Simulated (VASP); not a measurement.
**Al₂GaP₃: geometry relaxation (part 1 of 4)**

- system: Al₂GaP₃ (P-62m, 6 atoms in the cell)
- method: Kohn-Sham DFT of a periodic cell, PBE, VASP PAW PBE potentials, recommended, no spin polarisation (VASP 6.6.1)

The structure was built on a prototype by a generator; it need not be a known phase. The run did not end well.

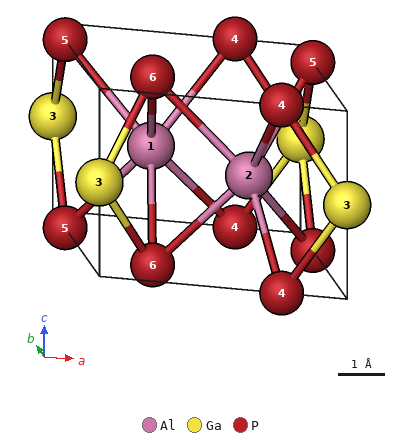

Fig. 1: The input geometry (ball-and-stick view of the cell of the calculation, seen slightly off an axis; atoms are numbered from 1 in the order of the input).

**INCAR**
```
SYSTEM = Al2GaP3
PREC = Normal
ENCUT = 520
EDIFF = 1E-4
ISMEAR = 0
SIGMA = 0.15
LREAL = .False.
LASPH = .True.
NELM = 60
ALGO = Fast
ISIF = 3
LWAVE = .False.
LCHARG = .False.
GGA = PE
IBRION = 2
NSW = 24
EDIFFG = -0.08
```

**KPOINTS**
```
regular mesh
0
Gamma
  3 3 3
  0 0 0
```

**POSCAR**
```
Al2GaP3
1.0
    5.8277614200      0.0000000000      0.0000000000
   -2.9138807100      5.0469894400      0.0000000000
    0.0000000000      0.0000000000      4.3060696900
Al Ga P
2 1 3
Direct
    0.3333333300      0.6666666700      0.5000000000
    0.6666666700      0.3333333300      0.5000000000
    0.0000000000      0.0000000000      0.5000000000
    0.7356682400      0.0000000000      0.0000000000
    0.0000000000      0.7356682400      0.0000000000
    0.2643317600      0.2643317600      0.0000000000
```

Hardware: 1 thread of Intel Xeon (Sapphire Rapids), 256 GiB of memory available, shared host.

Launched with:
```bash
cat potpaw_PBE.64/Al/POTCAR potpaw_PBE.64/Ga_d/POTCAR potpaw_PBE.64/P/POTCAR > POTCAR
mpirun -np 1 vasp_std > vasp.out
```

**OSZICAR**
```
N       E                     dE             d eps       ncg     rms          rms(c)
DAV:   1     0.183295370336E+03    0.18330E+03   -0.14227E+04   252   0.168E+03
DAV:   2    -0.451645273836E+01   -0.18781E+03   -0.18227E+03   304   0.354E+02
DAV:   3    -0.228359623641E+02   -0.18320E+02   -0.17652E+02   323   0.905E+01
DAV:   4    -0.236608023748E+02   -0.82484E+00   -0.80482E+00   320   0.188E+01
DAV:   5    -0.236852189233E+02   -0.24417E-01   -0.24372E-01   306   0.321E+00    0.562E+00
RMM:   6    -0.233726959408E+02    0.31252E+00   -0.76715E-01   311   0.459E+00    0.313E+00
RMM:   7    -0.233537916888E+02    0.18904E-01   -0.23818E-01   330   0.192E+00    0.135E+00
RMM:   8    -0.233465875943E+02    0.72041E-02   -0.34316E-02   332   0.126E+00    0.132E-01
RMM:   9    -0.233473986261E+02   -0.81103E-03   -0.13173E-02   360   0.574E-01    0.125E-01
RMM:  10    -0.233475622043E+02   -0.16358E-03   -0.23772E-03   308   0.317E-01    0.625E-02
RMM:  11    -0.233476684217E+02   -0.10622E-03   -0.13199E-03   217   0.169E-01    0.198E-02
RMM:  12    -0.233477040007E+02   -0.35579E-04   -0.39238E-04   173   0.133E-01
   1 F= -.23347704E+02 E0= -.23304647E+02  d E =-.233477E+02
       N       E                     dE             d eps       ncg     rms          rms(c)
DAV:   1    -0.278932045434E+02   -0.45455E+01   -0.61800E+01   340   0.964E+01    0.125E+01
RMM:   2    -0.246446231576E+02    0.32486E+01   -0.10008E+01   309   0.328E+01    0.523E+00
RMM:   3    -0.240381781666E+02    0.60644E+00   -0.13407E+00   322   0.799E+00    0.187E+00
RMM:   4    -0.239472737298E+02    0.90904E-01   -0.26086E-01   351   0.412E+00    0.859E-01
RMM:   5    -0.239335586699E+02    0.13715E-01   -0.48892E-02   358   0.191E+00    0.433E-01
RMM:   6    -0.239331927664E+02    0.36590E-03   -0.12561E-02   351   0.941E-01    0.121E-01
RMM:   7    -0.239332662065E+02   -0.73440E-04   -0.31714E-03   358   0.451E-01    0.393E-02
RMM:   8    -0.239333231821E+02   -0.56976E-04   -0.10011E-03   238   0.223E-01    0.201E-02
RMM:   9    -0.239333448986E+02   -0.21717E-04   -0.29183E-04   175   0.137E-01
   2 F= -.23933345E+02 E0= -.23920258E+02  d E =-.585641E+00
       N       E                     dE             d eps       ncg     rms          rms(c)
DAV:   1    -0.239524858691E+02   -0.19163E-01   -0.27264E-01   360   0.848E+00    0.768E-01
RMM:   2    -0.239398790147E+02    0.12607E-01   -0.29398E-02   305   0.178E+00    0.363E-01
RMM:   3    -0.239369303129E+02    0.29487E-02   -0.86391E-03   291   0.777E-01    0.848E-02
RMM:   4    -0.239366354115E+02    0.29490E-03   -0.12029E-03   268   0.319E-01    0.426E-02
RMM:   5    -0.239366089891E+02    0.26422E-04   -0.21247E-04   148   0.146E-01
   3 F= -.23936609E+02 E0= -.23924501E+02  d E =-.588905E+00
       N       E                     dE             d eps       ncg     rms          rms(c)
DAV:   1    -0.241688120127E+02   -0.23218E+00   -0.66952E+00   311   0.246E+01    0.231E+00
RMM:   2    -0.241174574958E+02    0.51355E-01   -0.56212E-01   293   0.621E+00    0.100E+00
RMM:   3    -0.241028706285E+02    0.14587E-01   -0.10710E-01   320   0.254E+00    0.413E-01
RMM:   4    -0.241011746529E+02    0.16960E-02   -0.15693E-02   353   0.102E+00    0.303E-01
RMM:   5    -0.241007983064E+02    0.37635E-03   -0.31231E-03   338   0.450E-01    0.743E-02
RMM:   6    -0.241008615202E+02   -0.63214E-04   -0.84066E-04   255   0.247E-01
   4 F= -.24100862E+02 E0= -.24089605E+02  d E =-.164253E+00
       N       E                     dE             d eps       ncg     rms          rms(c)
DAV:   1    -0.252167785947E+02   -0.11160E+01   -0.58778E+01   311   0.716E+01    0.809E+00
RMM:   2    -0.246919925514E+02    0.52479E+00   -0.52479E+00   302   0.193E+01    0.301E+00
RMM:   3    -0.245658605187E+02    0.12613E+00   -0.83105E-01   330   0.673E+00    0.182E+00
RMM:   4    -0.245420667118E+02    0.23794E-01   -0.11930E-01   354   0.291E+00    0.121E+00
RMM:   5    -0.245358977752E+02    0.61689E-02   -0.25115E-02   342   0.137E+00    0.134E-01
RMM:   6    -0.245362806845E+02   -0.38291E-03   -0.74564E-03   365   0.690E-01    0.171E-01
RMM:   7    -0.245364166675E+02   -0.13598E-03   -0.17892E-03   327   0.315E-01    0.375E-02
RMM:   8    -0.245364500038E+02   -0.33336E-04   -0.51681E-04   226   0.189E-01
   5 F= -.24536450E+02 E0= -.24497504E+02  d E =-.599841E+00
       N       E                     dE             d eps       ncg     rms          rms(c)
DAV:   1    -0.274561327777E+02   -0.29197E+01   -0.23242E+02   306   0.140E+02    0.225E+01
RMM:   2    -0.246987804313E+02    0.27574E+01   -0.24607E+01   302   0.456E+01    0.607E+00
RMM:   3    -0.242514485071E+02    0.44733E+00   -0.34444E+00   323   0.136E+01    0.508E+00
RMM:   4    -0.241179092309E+02    0.13354E+00   -0.45640E-01   352   0.585E+00    0.364E+00
RMM:   5    -0.240530554142E+02    0.64854E-01   -0.14566E-01   340   0.332E+00    0.205E-01
RMM:   6    -0.240558920126E+02   -0.28366E-02   -0.43032E-02   365   0.155E+00    0.250E-01
RMM:   7    -0.240567063421E+02   -0.81433E-03   -0.10942E-02   370   0.714E-01    0.206E-01
RMM:   8    -0.240569429316E+02   -0.23659E-03   -0.33672E-03   323   0.345E-01    0.109E-01
RMM:   9    -0.240570370627E+02   -0.94131E-04   -0.13253E-03   233   0.200E-01    0.179E-02
RMM:  10    -0.240570848011E+02   -0.47738E-04   -0.59573E-04   197   0.147E-01
   6 F= -.24057085E+02 E0= -.24045585E+02  d E =-.120476E+00
       N       E                     dE             d eps       ncg     rms          rms(c)
DAV:   1    -0.264532320018E+02   -0.23962E+01   -0.12202E+02   288   0.136E+02    0.121E+01
RMM:   2    -0.251003541596E+02    0.13529E+01   -0.10465E+01   312   0.290E+01    0.475E+00
RMM:   3    -0.247920630837E+02    0.30829E+00   -0.21118E+00   312   0.121E+01    0.390E+00
RMM:   4    -0.246954835230E+02    0.96580E-01   -0.33188E-01   349   0.513E+00    0.543E-01
RMM:   5    -0.246938940415E+02    0.15895E-02   -0.13557E-01   340   0.343E+00    0.321E-01
RMM:   6    -0.246960334140E+02   -0.21394E-02   -0.33858E-02   377   0.141E+00    0.157E-01
RMM:   7    -0.246965282001E+02   -0.49479E-03   -0.69109E-03   377   0.611E-01    0.999E-02
RMM:   8    -0.246964224616E+02    0.10574E-03   -0.24956E-03   317   0.495E-01    0.440E-02
RMM:   9    -0.246964368872E+02   -0.14426E-04   -0.50652E-04   202   0.170E-01
   7 F= -.24696437E+02 E0= -.24670838E+02  d E =-.759828E+00
       N       E                     dE             d eps       ncg     rms          rms(c)
DAV:   1    -0.248857393421E+02   -0.18932E+00   -0.93550E+00   293   0.311E+01    0.280E+00
RMM:   2    -0.247687349097E+02    0.11700E+00   -0.78824E-01   303   0.812E+00    0.125E+00
RMM:   3    -0.247421999338E+02    0.26535E-01   -0.13810E-01   314   0.291E+00    0.419E-01
RMM:   4    -0.247387007592E+02    0.34992E-02   -0.20861E-02   363   0.125E+00    0.242E-01
RMM:   5    -0.247384774850E+02    0.22327E-03   -0.38038E-03   359   0.505E-01    0.105E-01
RMM:   6    -0.247385549380E+02   -0.77453E-04   -0.11194E-03   296   0.298E-01    0.368E-02
RMM:   7    -0.247385742848E+02   -0.19347E-04   -0.35268E-04   189   0.151E-01
   8 F= -.24738574E+02 E0= -.24725531E+02  d E =-.801965E+00
       N       E                     dE             d eps       ncg     rms          rms(c)
DAV:   1    -0.248090914656E+02   -0.70537E-01   -0.10943E+00   282   0.621E+00    0.477E-01
RMM:   2    -0.248136121601E+02   -0.45207E-02   -0.72904E-02   292   0.183E+00    0.200E-01
RMM:   3    -0.248140569065E+02   -0.44475E-03   -0.12630E-02   345   0.769E-01    0.133E-01
RMM:   4    -0.248139731834E+02    0.83723E-04   -0.23740E-03   323   0.341E-01    0.419E-02
RMM:   5    -0.248139984410E+02   -0.25258E-04   -0.67941E-04   239   0.200E-01
   9 F= -.24813998E+02 E0= -.24801130E+02  d E =-.754242E-01
       N       E                     dE             d eps       ncg     rms          rms(c)
DAV:   1    -0.249182274964E+02   -0.10425E+00   -0.96754E+00   262   0.186E+01    0.170E+00
RMM:   2    -0.249549187820E+02   -0.36691E-01   -0.61188E-01   285   0.547E+00    0.603E-01
RMM:   3    -0.249578098490E+02   -0.28911E-02   -0.10072E-01   343   0.224E+00    0.502E-01
RMM:   4    -0.249562362304E+02    0.15736E-02   -0.14728E-02   356   0.983E-01    0.167E-01
RMM:   5    -0.249562861741E+02   -0.49944E-04   -0.40380E-03   348   0.489E-01    0.310E-02
RMM:   6    -0.249563694236E+02   -0.83250E-04   -0.11940E-03   283   0.259E-01    0.178E-02
RMM:   7    -0.249564029231E+02   -0.33500E-04   -0.42081E-04   200   0.152E-01
  10 F= -.24956403E+02 E0= -.24934304E+02  d E =-.217829E+00
       N       E                     dE             d eps       ncg     rms          rms(c)
DAV:   1    -0.248447602948E+02    0.11161E+00   -0.37424E+01   265   0.366E+01    0.448E+00
RMM:   2    -0.249984451653E+02   -0.15368E+00   -0.24567E+00   296   0.106E+01    0.121E+00
RMM:   3    -0.250142825584E+02   -0.15837E-01   -0.42061E-01   346   0.439E+00    0.133E+00
RMM:   4    -0.250064857985E+02    0.77968E-02   -0.74015E-02   362   0.200E+00    0.406E-01
RMM:   5    -0.250072698082E+02   -0.78401E-03   -0.21182E-02   364   0.942E-01    0.850E-02
RMM:   6    -0.250078589485E+02   -0.58914E-03   -0.75352E-03   341   0.482E-01    0.516E-02
RMM:   7    -0.250081088680E+02   -0.24992E-03   -0.28230E-03   278   0.254E-01    0.310E-02
RMM:   8    -0.250082050586E+02   -0.96191E-04   -0.11363E-03   194   0.147E-01    0.706E-03
RMM:   9    -0.250082551575E+02   -0.50099E-04   -0.54235E-04   172   0.102E-01
  11 F= -.25008255E+02 E0= -.24985910E+02  d E =-.269681E+00
       N       E                     dE             d eps       ncg     rms          rms(c)
DAV:   1    -0.250066180959E+02    0.15870E-02   -0.46919E+00   262   0.122E+01    0.105E+00
RMM:   2    -0.250217060317E+02   -0.15088E-01   -0.27725E-01   287   0.365E+00    0.403E-01
RMM:   3    -0.250235115376E+02   -0.18055E-02   -0.51964E-02   335   0.154E+00    0.271E-01
RMM:   4    -0.250232852073E+02    0.22633E-03   -0.83218E-03   365   0.663E-01    0.136E-01
RMM:   5    -0.250233293260E+02   -0.44119E-04   -0.21498E-03   309   0.322E-01    0.201E-02
RMM:   6    -0.250233920205E+02   -0.62694E-04   -0.84971E-04   235   0.180E-01
  12 F= -.25023392E+02 E0= -.24999789E+02  d E =-.284818E+00
       N       E                     dE             d eps       ncg     rms          rms(c)
DAV:   1    -0.253343534662E+02   -0.31102E+00   -0.26278E+00   337   0.233E+01    0.233E+00
RMM:   2    -0.252050378112E+02    0.12932E+00   -0.25185E-01   295   0.506E+00    0.110E+00
RMM:   3    -0.251771633461E+02    0.27874E-01   -0.11061E-01   282   0.266E+00    0.242E-01
RMM:   4    -0.251745302845E+02    0.26331E-02   -0.98108E-03   304   0.859E-01    0.172E-01
RMM:   5    -0.251738847612E+02    0.64552E-03   -0.20288E-03   294   0.385E-01    0.675E-02
RMM:   6    -0.251738754326E+02    0.93286E-05   -0.88921E-04   228   0.295E-01
  13 F= -.25173875E+02 E0= -.25145900E+02  d E =-.150483E+00
       N       E                     dE             d eps       ncg     rms          rms(c)
DAV:   1    -0.267047565204E+02   -0.15309E+01   -0.23502E+01   343   0.710E+01    0.656E+00
RMM:   2    -0.256493920145E+02    0.10554E+01   -0.18864E+00   297   0.142E+01    0.324E+00
RMM:   3    -0.254032116918E+02    0.24618E+00   -0.11479E+00   279   0.895E+00    0.601E-01
RMM:   4    -0.253800757480E+02    0.23136E-01   -0.10229E-01   308   0.282E+00    0.472E-01
RMM:   5    -0.253753974692E+02    0.46783E-02   -0.19055E-02   332   0.122E+00    0.211E-01
RMM:   6    -0.253749585695E+02    0.43890E-03   -0.10873E-02   324   0.101E+00    0.107E-01
RMM:   7    -0.253749397300E+02    0.18839E-04   -0.18260E-03   283   0.354E-01    0.188E-02
RMM:   8    -0.253749890200E+02   -0.49290E-04   -0.54243E-04   221   0.213E-01
  14 F= -.25374989E+02 E0= -.25349900E+02  d E =-.351597E+00
       N       E                     dE             d eps       ncg     rms          rms(c)
DAV:   1    -0.253879637024E+02   -0.13024E-01   -0.22454E-01   363   0.610E+00    0.670E-01
RMM:   2    -0.253773407684E+02    0.10623E-01   -0.21732E-02   291   0.145E+00    0.319E-01
RMM:   3    -0.253749562917E+02    0.23845E-02   -0.92747E-03   277   0.763E-01    0.680E-02
RMM:   4    -0.253747642254E+02    0.19207E-03   -0.98721E-04   252   0.273E-01    0.503E-02
RMM:   5    -0.253746941628E+02    0.70063E-04   -0.20708E-04   147   0.144E-01
  15 F= -.25374694E+02 E0= -.25349721E+02  d E =-.351302E+00
       N       E                     dE             d eps       ncg     rms          rms(c)
DAV:   1    -0.253796583181E+02   -0.48941E-02   -0.72050E-02   353   0.334E+00    0.387E-01
RMM:   2    -0.253761764782E+02    0.34818E-02   -0.72290E-03   290   0.835E-01    0.182E-01
RMM:   3    -0.253754093794E+02    0.76710E-03   -0.28069E-03   274   0.422E-01    0.395E-02
RMM:   4    -0.253753508230E+02    0.58556E-04   -0.29334E-04   165   0.156E-01
  16 F= -.25375351E+02 E0= -.25350399E+02  d E =-.351959E+00
       N       E                     dE             d eps       ncg     rms          rms(c)
DAV:   1    -0.254977993359E+02   -0.12239E+00   -0.13318E+00   298   0.936E+00    0.133E+00
RMM:   2    -0.254648338511E+02    0.32965E-01   -0.53018E-02   304   0.221E+00    0.749E-01
RMM:   3    -0.254507186391E+02    0.14115E-01   -0.26844E-02   292   0.123E+00    0.126E-01
RMM:   4    -0.254506314470E+02    0.87192E-04   -0.44907E-03   324   0.527E-01    0.783E-02
RMM:   5    -0.254506261809E+02    0.52661E-05   -0.80180E-04   267   0.209E-01
  17 F= -.25450626E+02 E0= -.25427598E+02  d E =-.752754E-01
       N       E                     dE             d eps       ncg     rms          rms(c)
DAV:   1    -0.257557318713E+02   -0.30510E+00   -0.60147E+00   300   0.201E+01    0.278E+00
RMM:   2    -0.256176443698E+02    0.13809E+00   -0.24404E-01   309   0.483E+00    0.158E+00
RMM:   3    -0.255573528964E+02    0.60291E-01   -0.10321E-01   293   0.250E+00    0.262E-01
RMM:   4    -0.255572224332E+02    0.13046E-03   -0.20061E-02   332   0.106E+00    0.131E-01
RMM:   5    -0.255573208148E+02   -0.98382E-04   -0.34452E-03   337   0.420E-01    0.415E-02
RMM:   6    -0.255573921688E+02   -0.71354E-04   -0.86993E-04   235   0.218E-01
  18 F= -.25557392E+02 E0= -.25528025E+02  d E =-.182041E+00
       N       E                     dE             d eps       ncg     rms          rms(c)
DAV:   1    -0.267338001796E+02   -0.11765E+01   -0.24102E+01   295   0.398E+01    0.538E+00
RMM:   2    -0.262296735229E+02    0.50413E+00   -0.10200E+00   306   0.100E+01    0.310E+00
RMM:   3    -0.259942082263E+02    0.23547E+00   -0.38557E-01   284   0.478E+00    0.498E-01
RMM:   4    -0.259945525777E+02   -0.34435E-03   -0.85409E-02   327   0.205E+00    0.201E-01
RMM:   5    -0.259950145388E+02   -0.46196E-03   -0.14680E-02   338   0.866E-01    0.529E-02
RMM:   6    -0.259953051578E+02   -0.29062E-03   -0.37448E-03   320   0.410E-01    0.387E-02
RMM:   7    -0.259953592177E+02   -0.54060E-04   -0.80773E-04   227   0.205E-01
  19 F= -.25995359E+02 E0= -.25987474E+02  d E =-.620008E+00
       N       E                     dE             d eps       ncg     rms          rms(c)
DAV:   1    -0.300445664299E+02   -0.40493E+01   -0.10301E+02   287   0.806E+01    0.108E+01
RMM:   2    -0.279207637609E+02    0.21238E+01   -0.61981E+00   297   0.229E+01    0.620E+00
RMM:   3    -0.269113166073E+02    0.10094E+01   -0.14738E+00   293   0.872E+00    0.192E+00
RMM:   4    -0.268651951908E+02    0.46121E-01   -0.65540E-01   308   0.426E+00    0.368E-01
RMM:   5    -0.268749778442E+02   -0.97827E-02   -0.12667E-01   354   0.201E+00    0.218E-01
RMM:   6    -0.268794843344E+02   -0.45065E-02   -0.49138E-02   344   0.933E-01    0.641E-02
RMM:   7    -0.268813554290E+02   -0.18711E-02   -0.20599E-02   346   0.508E-01    0.379E-02
RMM:   8    -0.268824461892E+02   -0.10908E-02   -0.11536E-02   269   0.272E-01    0.142E-02
RMM:   9    -0.268828323865E+02   -0.38620E-03   -0.41227E-03   202   0.186E-01    0.147E-02
RMM:  10    -0.268831459535E+02   -0.31357E-03   -0.31934E-03   168   0.103E-01    0.167E-02
RMM:  11    -0.268833739675E+02   -0.22801E-03   -0.21339E-03   162   0.818E-02    0.362E-02
RMM:  12    -0.268834143187E+02   -0.40351E-04   -0.79293E-04   158   0.695E-02
  20 F= -.26883414E+02 E0= -.26870475E+02  d E =-.150806E+01
       N       E                     dE             d eps       ncg     rms          rms(c)
DAV:   1    -0.278119632221E+02   -0.92859E+00   -0.15960E+01   347   0.383E+01    0.533E+00
RMM:   2    -0.272910343773E+02    0.52093E+00   -0.15034E+00   306   0.115E+01    0.269E+00
RMM:   3    -0.271340978538E+02    0.15694E+00   -0.27952E-01   315   0.388E+00    0.926E-01
RMM:   4    -0.271161906176E+02    0.17907E-01   -0.78825E-02   312   0.194E+00    0.321E-01
RMM:   5    -0.271160241026E+02    0.16651E-03   -0.10033E-02   355   0.737E-01    0.208E-01
```

Timing: the PBE cell relaxation behind this (6 atoms in its input) lasted 2.2 min of wall time on one MPI rank of Intel Xeon Platinum 8488C (Sapphire Rapids). The machine was shared with other jobs.
